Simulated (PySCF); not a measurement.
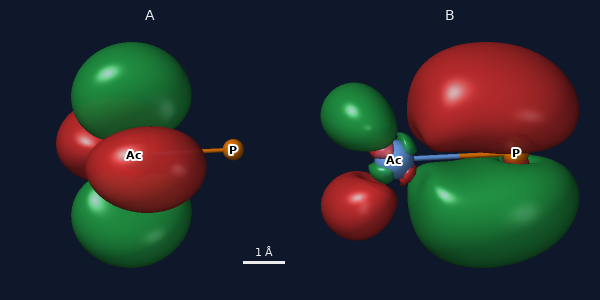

Figure 1: AcP. Two frontier orbitals, each drawn at the value that holds 80 % of its norm (green and red are the two phases), in no order; of a degenerate pair one member is drawn.

Method: PBE0/ANO-RCC-VDZP, spin-free X2C-1e, Gaussian nucleus, at a bond length of 2.528 Å (PySCF 2.14.0).

> Label each orbital by symmetry, say whether it is occupied, and order them by energy.

Orbital B: π, occupied, −4.73 eV; bonding, with no node between the atoms.
Orbital A: δ, empty, −1.38 eV; almost wholly on Ac.
